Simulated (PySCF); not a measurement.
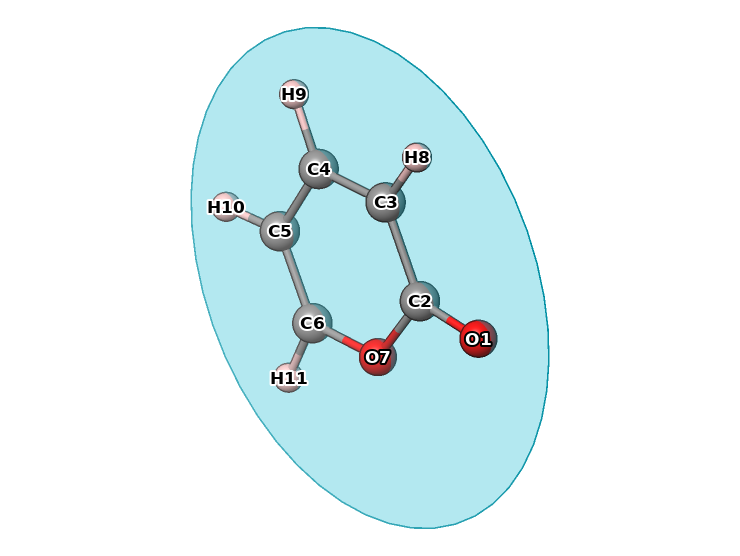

A disc through the centre of mass is drawn in. Depth is shown by fading: the farther an atom, the more it takes the colour of the background. The geometry was computed by an optimisation with PBE0-D3(BJ)/def2-SVP. No frequency run is at hand to confirm it as a minimum.

Is the plane of the disc a mirror plane of the structure?

Answer. Yes. The reflection leaves O1, C2, C3, C4, C5, C6, O7, H8, H9, H10, H11 in place. The point group is Cs.

The PBE0-D3(BJ)/def2-SVP geometry optimisation behind this (11 atoms in its input) needed 30 s of wall time on one thread (processor not recorded).
